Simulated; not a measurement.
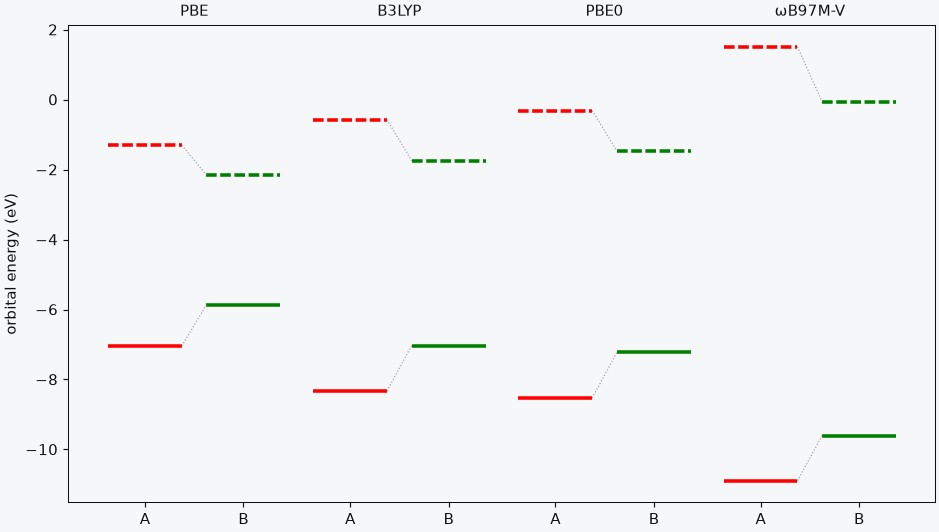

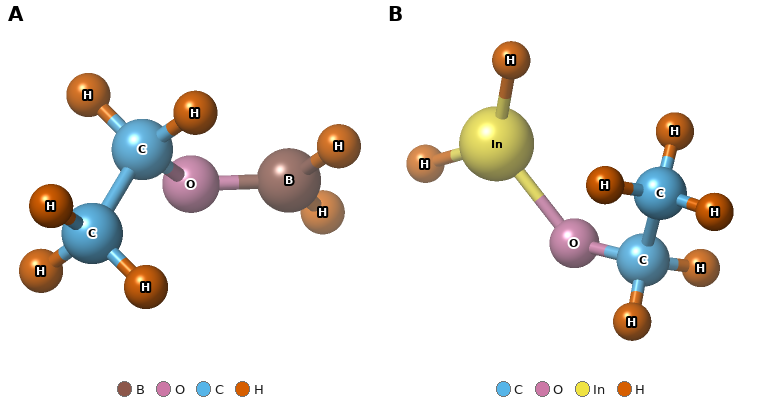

One change: A, C₂H₇BO (SMILES BOCC), becomes B, C₂H₇InO (SMILES CC[O][InH2]). BH₂ on O is replaced by InH₂. HOMO (solid) and LUMO (dashed) computed in def2-TZVPP at PBE0-D4/def2-TZVP geometries, both minima by their frequencies, gas phase. Empty levels above zero depend strongly on the basis.

Q: What does the change do to HOMO and LUMO?

A: PBE: the HOMO rises by 1.18 eV, the LUMO falls by 0.84 eV, and the separation goes from 5.73 to 3.71 eV. B3LYP: the HOMO rises by 1.29 eV, the LUMO falls by 1.17 eV, and the separation goes from 7.75 to 5.29 eV. PBE0: the HOMO rises by 1.30 eV, the LUMO falls by 1.15 eV, and the separation goes from 8.21 to 5.76 eV. ωB97M-V: the HOMO rises by 1.29 eV, the LUMO falls by 1.56 eV, and the separation goes from 12.40 to 9.55 eV.

Q: Do the functionals agree on the effect?

A: They agree on the direction for both levels; the HOMO shift lies between 1.18 and 1.30 eV and the LUMO shift between −1.56 and −0.84 eV, while the separations themselves differ by up to 6.7 eV between functionals.

Caveats: core potentials past krypton; spin-orbit coupling is left out, and with In it can shift these values; one conformer of each flexible molecule.
